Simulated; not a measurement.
# AlH7N2Se: the cost of one run

Program: an electronic-structure code. Level of theory: RKS PBE-D4/def2-SVP. These are calculated values, not measurements.

### Step 1. The system as given

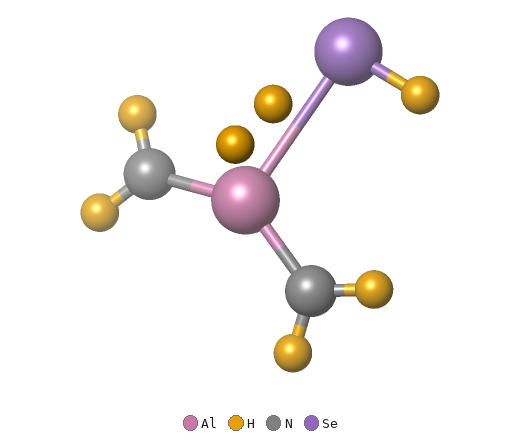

Start, viewed from a chosen angle; aluminium pink, hydrogen amber, nitrogen grey, selenium purple.

As a file:

```xyz
11

Al    0.1775   -0.3340    0.0637
H     0.4708    0.7306   -1.6086
N     1.7850   -0.5752    0.7492
N    -1.2777   -1.2826   -0.2563
H     0.1663    1.4292   -0.9947
Se   -0.5466    2.3234    0.6411
H     2.3044    0.1721    1.1944
H     2.3312   -1.4235    0.8037
H    -2.2098   -0.9043   -0.3659
H    -1.3304   -2.2878   -0.3400
H    -1.8706    2.1523    0.1134
```

### Step 2. A restrained relaxation towards end A

Springs on the bonds that form and break draw the guess towards this end; the thresholds are loose.

input.yaml reads:

```yaml
crystal:
  periodic: [false, false, false]
  atoms:
    - { symbol: Al, position_ang: [0.1775, -0.334, 0.0637] }
    - { symbol: H, position_ang: [0.4708, 0.7306, -1.6086] }
    - { symbol: "N", position_ang: [1.785, -0.5752, 0.7492] }
    - { symbol: "N", position_ang: [-1.2777, -1.2826, -0.2563] }
    - { symbol: H, position_ang: [0.1663, 1.4292, -0.9947] }
    - { symbol: Se, position_ang: [-0.5466, 2.3234, 0.6411] }
    - { symbol: H, position_ang: [2.3044, 0.1721, 1.1944] }
    - { symbol: H, position_ang: [2.3312, -1.4235, 0.8037] }
    - { symbol: H, position_ang: [-2.2098, -0.9043, -0.3659] }
    - { symbol: H, position_ang: [-1.3304, -2.2878, -0.34] }
    - { symbol: H, position_ang: [-1.8706, 2.1523, 0.1134] }
basis:
  gaussian: { orbitals: def2-SVP }
hamiltonian:
  xc: pbe
  dispersion: d4
relax:
  f_tol: 0.15
  max_steps: 25
  restrain:
    - { distance: [0, 5], at: 3.71, k: 30.0 }
    - { distance: [4, 1], at: 1.92, k: 30.0 }
    - { distance: [0, 1], at: 1.52, k: 30.0 }
    - { distance: [4, 5], at: 1.51, k: 30.0 }
```

On the command line:

```
$ dft run input.yaml --threads 2 --pin off --max-ram 3072MiB --backend cpu --events-out ev --progress --plain --runs-dir out
```

What time and memory should one allow on 2 threads of Arm Neoverse V1, shared host?

About 30 s, with a peak of 0.15 GiB.
